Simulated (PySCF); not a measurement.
**NMR shielding calculation of C₅H₈S**

- system: C₅H₈S
- method: GIAO PBE0/def2-SVPD NMR shielding, non-relativistic, gas phase (PySCF 2.14.0)

The geometry comes from this level: GFN2-xTB. It belongs to a series of runs on one base structure; here: PBE0/def2-SVPD; grid level 4. Figures and captions count atoms from 1; the log counts them from 0 in places.

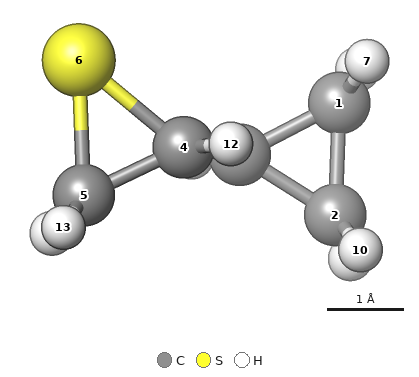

**Figure 1.** The input geometry (ball-and-stick view, seen at a tilt; atoms are numbered from 1 in the order of the input).

## Key numbers

```tsv
quantity	value
outcome	converged
total energy	−592.866551 hartree
HOMO	−6.47 eV
LUMO	0.18 eV
dipole moment	2.15 D
isotropic shielding, C	154.1 to 189.1 ppm
isotropic shielding, S	772.3 ppm
isotropic shielding, H	29.5 to 31.5 ppm
hardware	1 CPU thread, shared host
wall time	68 s
peak memory	0.86 GiB
```

## Remarks

Settings chosen away from the usual ones: PBE0/def2-SVPD; grid level 4.

## Input file
```
{"job": {"kind": "nmr", "xc": "PBE0", "basis": "def2-SVPD", "pop": false, "grid": 4}, "charge": 0, "multiplicity": 1}
C     -1.703061    -0.529203     0.073507
C     -1.332450     0.852122     0.510932
C     -0.411520     0.077725    -0.391230
C      0.874108    -0.427886     0.155147
C      2.165818     0.125721    -0.316782
S      1.847738    -1.550945    -0.889971
H     -1.650716    -1.325792     0.799963
H     -2.497957    -0.648713    -0.645666
H     -1.868249     1.688435     0.089683
H     -1.030046     1.000316     1.536476
H     -0.350128     0.386100    -1.427751
H      0.827100    -0.754027     1.189601
H      2.982537     0.225014     0.385446
H      2.146148     0.880660    -1.091520
```

The first line tells a small driver script what to run in PySCF; the rest is the geometry in Å.

Run as:
```bash
OMP_NUM_THREADS=1 python <driver script> task.json out
```

## What the program printed
```
coarse grid: 12016 points
cycle   1  E = -592.7767900520  dE =  8.558e-01  |g| = 2.769e-01  |ddm| = 6.611e+00
cycle   2  E = -592.7795638280  dE = -2.774e-03  |g| = 2.840e-01  |ddm| = 1.241e+00
cycle   3  E = -592.8011958580  dE = -2.163e-02  |g| = 3.622e-02  |ddm| = 5.054e-01
cycle   4  E = -592.8014234164  dE = -2.276e-04  |g| = 2.005e-02  |ddm| = 1.261e-01
cycle   5  E = -592.8015184950  dE = -9.508e-05  |g| = 5.532e-03  |ddm| = 6.945e-02
cycle   6  E = -592.8015267059  dE = -8.211e-06  |g| = 1.918e-03  |ddm| = 2.134e-02
final grid: 297400 points
cycle   7  E = -592.8665127581  dE = -2.093e-05  |g| = 1.188e-02  |ddm| = 1.532e-01
cycle   8  E = -592.8664573645  dE =  5.539e-05  |g| = 1.824e-02  |ddm| = 6.321e-02
cycle   9  E = -592.8665506519  dE = -9.329e-05  |g| = 1.568e-03  |ddm| = 4.398e-02
cycle  10  E = -592.8665513202  dE = -6.683e-07  |g| = 2.373e-04  |ddm| = 4.840e-03
cycle  11  E = -592.8665513348  dE = -1.458e-08  |g| = 3.943e-05  |ddm| = 6.910e-04
cycle  12  E = -592.8665513352  dE = -4.426e-10  |g| = 1.672e-05  |ddm| = 1.830e-04
```

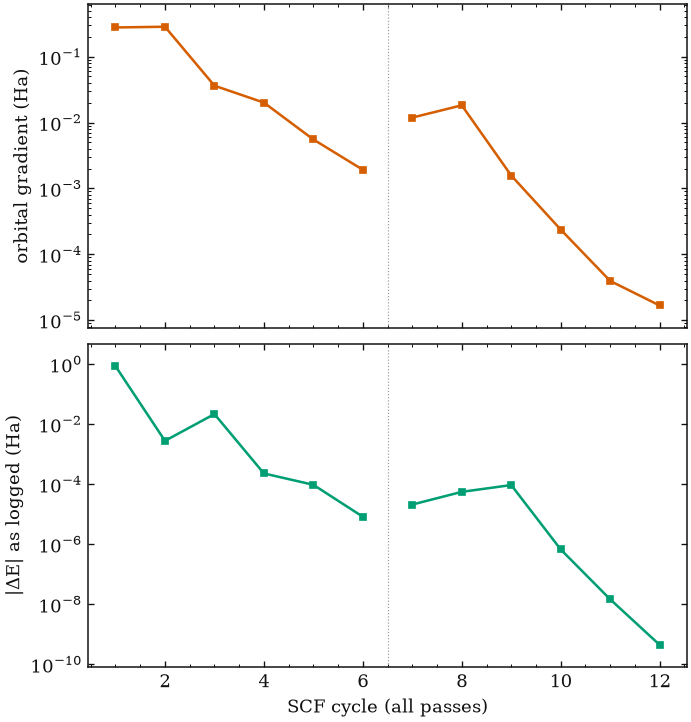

**Figure 2.** Convergence of the self-consistent field: orbital gradient and size of the energy change against the SCF cycle. The dotted line marks the change from a coarse to the final integration grid. The first 6 cycles use a coarse grid, the final grid takes over at cycle 7, and the field converges after 12 cycles in all.

```
converged SCF energy = -592.8665513352

GIAO shielding tensors (ppm)
atom      isotropic    diamagn.    paramagn.     s11        s22        s33       span
  0 C      189.135     223.159     -34.024    161.535    187.527    218.344     56.809
  1 C      187.619     222.538     -34.919    161.278    187.280    214.299     53.021
  2 C      175.837     228.302     -52.465    147.077    155.668    224.766     77.688
  3 C      154.138     241.429     -87.291    116.517    156.707    189.191     72.674
  4 C      170.065     225.560     -55.494    145.857    175.140    189.199     43.342
  5 S      772.319    1047.621    -275.302    385.003    816.630   1115.325    730.321
  6 H       31.419      30.332       1.087     26.016     28.720     39.521     13.505
  7 H       31.211      29.339       1.871     25.775     26.459     41.397     15.622
  8 H       31.244      29.880       1.364     25.790     26.508     41.434     15.644
  9 H       31.432      29.577       1.856     26.016     28.814     39.468     13.452
 10 H       31.454      31.144       0.311     24.098     30.528     39.737     15.639
 11 H       29.851      34.029      -4.178     22.523     29.314     37.716     15.193
 12 H       29.475      24.750       4.725     23.532     25.277     39.617     16.085
 13 H       29.658      26.418       3.240     24.760     26.270     37.944     13.184
```

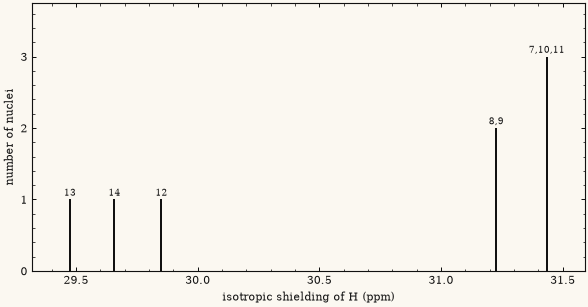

**Figure 3.** Isotropic shieldings of the hydrogen nuclei in this fixed geometry, labelled by atom number; shielding grows to the right, so chemical shift grows to the left. The least shielded is H13 (29.5 ppm), the most shielded H11 (31.5 ppm).

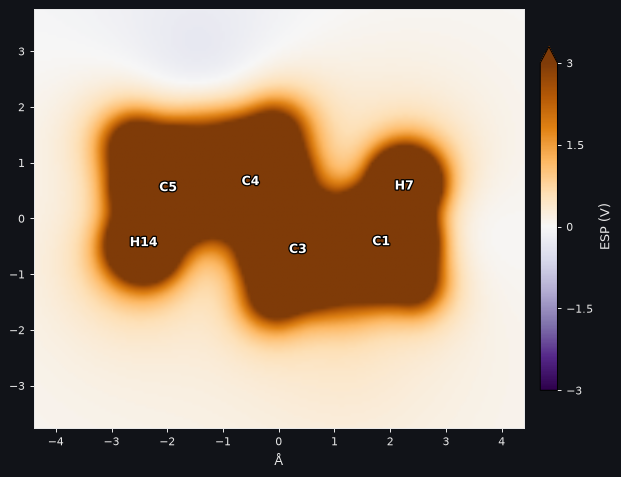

**Figure 4.** Molecular electrostatic potential on the plane of atoms C1, C3 and C4. The potential has no marked negative region in this plane.

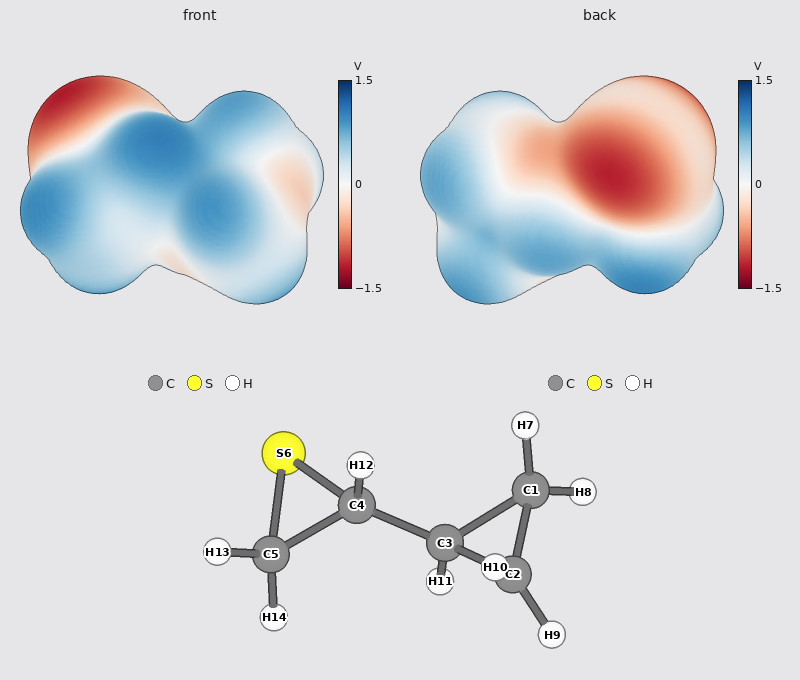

**Figure 5.** The electrostatic potential painted on the density surface at 0.002 e/bohr³, seen at a tilt and from behind; the colour scale runs from red (negative) to blue (positive). The bare structure is drawn below in the same view. Its dipole moment is 2.15 D.

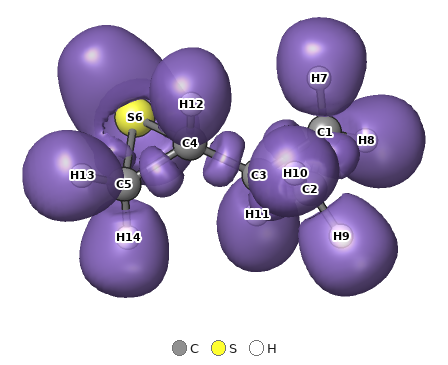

**Figure 6.** Isosurface of the ELF at 0.75 (purple), seen at an oblique angle. Only the valence region is drawn (cores and ρ < 0.01 e/Å³ removed). Values along the shortest contacts: C–C (1.48 Å): the ELF peaks at about 0.95 between the atoms, which marks localised, shared-pair bonding.

Hardware: one thread of Arm Neoverse N1. The machine was shared with other jobs.
